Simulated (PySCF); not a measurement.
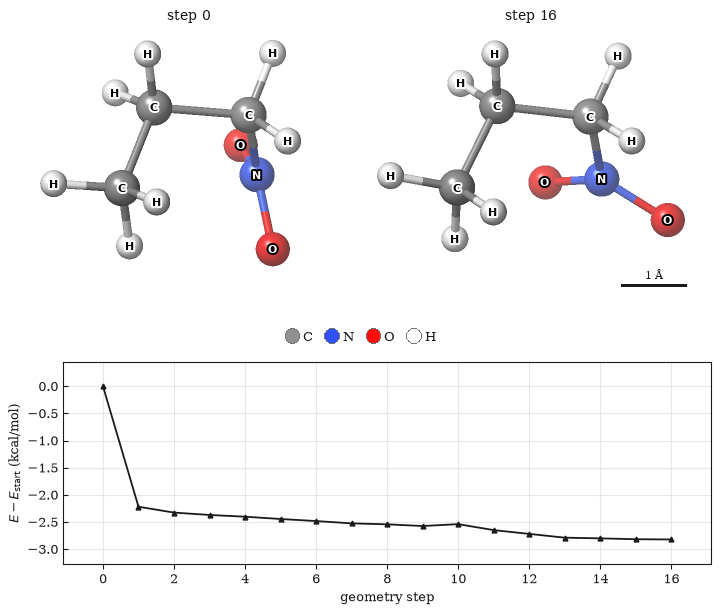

First and last geometry of a relaxation of C$_{3}$H$_{7}$NO$_{2}$, with the history of the run. Style: ball-and-stick. Shown from a free direction.

The start comes from GFN2-xTB. Its atoms were then displaced at random by about 0.01 Å.

Computed with PySCF 2.14.0, density-fitted response routines, PBE0-D3(BJ)/def2-SVP geometry optimisation, gas phase. 

> What do the curves and the structures tell?

It converged. The atom that moves furthest after the best rigid fit is an O atom (0.96 Å). Largest moves by element: O 0.96 Å, H 0.33 Å, C 0.12 Å, N 0.10 Å. Near-neighbour distances that change, for instance: C–C 1.491 → 1.520 Å, C–H 1.076 → 1.098 Å, N–O 1.188 → 1.209 Å, C–C 1.524 → 1.512 Å. Among the angles between lasting bonds that change: C–C–N 109.7° → 112.6°, H–C–H 110.9° → 108.4°, C–C–H 113.4° → 111.0°. Among other motions, groups turn about C–N by about 50°. After 16 geometry steps the energy has fallen by 2.82 kcal/mol. The run took 71 s on 1 thread of AMD EPYC 7B13 (shared host).
